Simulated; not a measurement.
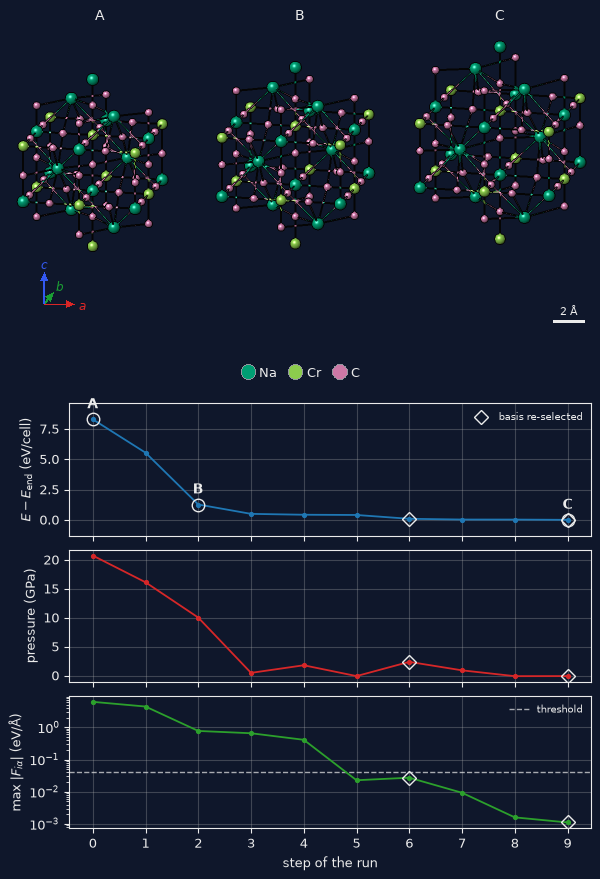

Frames of a relaxation of a crystal of Na₂CrC₆ (a generated structure, set up in F-43m) (coarse preliminary run), marked on the history of the run. Style: ball-and-stick. Shown: the atoms within 5.8 Å of the atom that moves most (axes of the conventional cell (4 times the calculation's cell)), slightly off an axis. Lengths and directions refer to the drawn axes.

These are results of DFT PBE, scalar-relativistic, plane waves, PAW, not measurements. Set-up: plane-wave cutoff 420 eV; k-point mesh 4 × 4 × 4; occupations gaussian; smearing width 0.1 eV; collinear spin; cell and atoms relaxed; force threshold 0.04 eV/Å; at most 70 steps.

### What happens along the run?

The largest moves relative to the cell, 0.46 Å, are those of C atoms. Cr and Na stay in place. The volume changes by +52.7 %, with a = b = c 7.519 → 8.659 Å (+15.2 %). Some distances before and after: C–Na 1.760 → 2.484 Å, Na–Na 3.256 → 3.749 Å, C–Na 2.661 → 3.078 Å, C–Cr 2.000 → 1.846 Å. The space group stays F-43m (No. 216). Over 7 accepted moves (9 points after the start) the energy falls by 8.287 eV per cell of the calculation. Largest force component: 6.2 eV/Å at the start, 0.0011 eV/Å at the end. Pressure: 20.73 GPa at the start and −0.10 GPa at the end. The SCF was repeated twice at an unchanged geometry on a basis and grid sized afresh for the cell, which shifted the energy by 0.315 eV per cell of the calculation at most. The program noted that the starting moments weren't kept. The run may lie on a higher electronic state than the lowest, so the end point isn't shown to be the ground-state structure. The run took 3.4 min on 1 thread of Intel(R) Xeon(R) Processor @ 2.50GHz (Skylake/Cascade Lake), with other jobs on the host, peak memory 0.48 GiB. From step 0 to 2: C atoms move most (0.28 Å), volume +17.8 %, energy −7.024 eV per cell of the calculation. From step 2 to 9: C atoms move most (0.15 Å), volume +29.7 %, energy −1.263 eV per cell of the calculation.
